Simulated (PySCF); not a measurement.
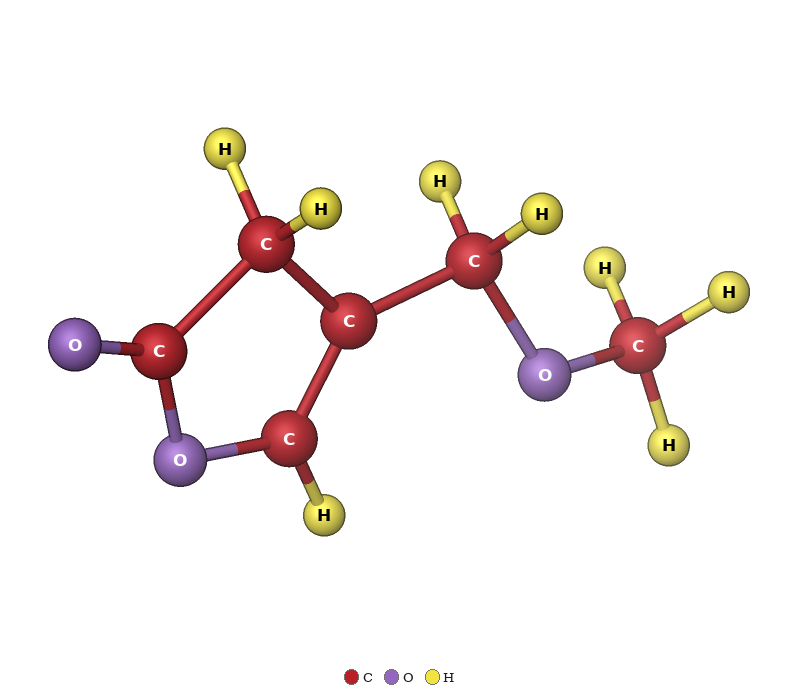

Geometry: a frame of a GFN2-xTB molecular-dynamics simulation, not a minimum. Method: PBE0/pcSseg-1, gas phase (PySCF 2.14.0).

Computed properties:

The species is C₆H₈O₃ (`COCC1=COC(=O)C1`).
- dipole moment: 5.15 D
- HOMO energy (Kohn–Sham orbital): −7.02 eV
- LUMO energy (Kohn–Sham orbital): −0.58 eV
- HOMO–LUMO gap: 6.44 eV

Timing: the PBE0/pcSseg-1 NMR shielding run behind this (17 atoms in its input) took 84 s on one thread (processor not recorded).
